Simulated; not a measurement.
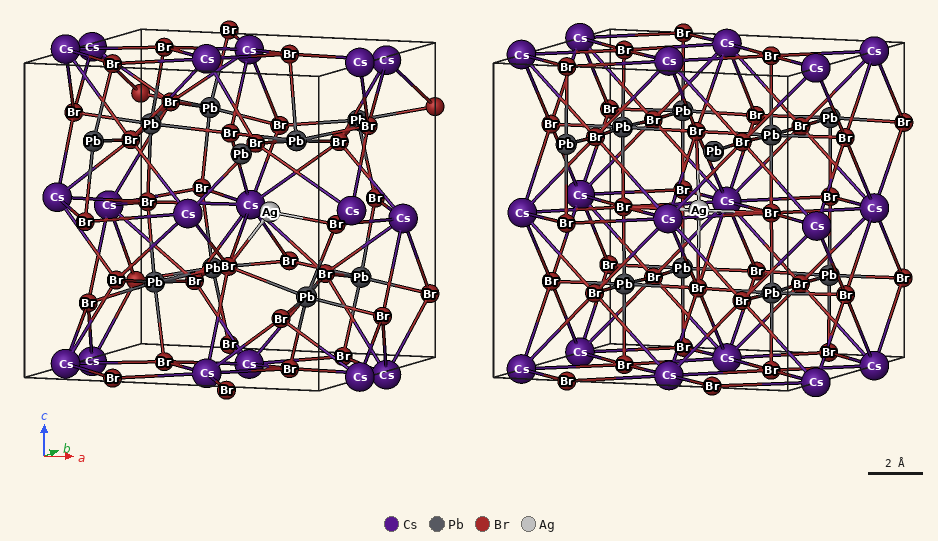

Two geometries of a defect cell of composition Cs$_{8}$Pb$_{8}$Br$_{24}$Ag, drawn at one scale. One is the start of a relaxation, the other its converged end. A ball-and-stick model of the cell of the calculation (origin shifted), seen slightly off an axis.

Method: DFT, PBEsol, PAW, plane waves. Settings: plane-wave cutoff 420 eV; k-point mesh 1 × 1 × 1; mesh shifted by (0.25, 0.25, 0.25); collinear spin; atoms relaxed in a fixed cell; force threshold 0.03 eV/Å; at most 80 steps.

### Which one is relaxed?

The left one is the relaxed one. The atom that moves furthest is the Ag atom (1.69 Å roughly along +a). By element the largest moves are Ag 1.69 Å, Br 1.48 Å, Cs 0.82 Å, Pb 0.33 Å. The cell doesn't change. Near-neighbour distances that change, for instance: Ag–Br 2.998 → 5.151 Å, Br–Cs 4.147 → 5.699 Å, Br–Cs 4.197 → 5.673 Å, Br–Cs 4.123 → 5.530 Å. Bonds break: Ag–Br (3.00 → 5.15 Å), Br–Cs (4.12 → 5.53 Å), Br–Cs (4.15 → 5.70 Å), Br–Cs (4.20 → 5.67 Å). Among the angles between lasting bonds that change: Pb–Br–Ag 90.0° → 139.5°, Cs–Br–Cs 89.4° → 125.4°, Pb–Br–Pb 179.0° → 144.5°. After 21 geometry steps the energy has fallen by 1.653 eV per cell of the calculation. The largest force component goes from 1.2 to 0.019 eV/Å.

The PBEsol relaxation behind this (41 atoms in its input) needed 46 s (wall time) on one NVIDIA GB300 GPU, with 8 threads of Arm Neoverse V2. Command: `dft run in.yaml --threads 8 --pin off --max-ram 118750MiB --runs-dir r --events-out ev --progress --plain --backend cuda --devices 0,`. The host was shared, so the time is rough. The program was a development build.
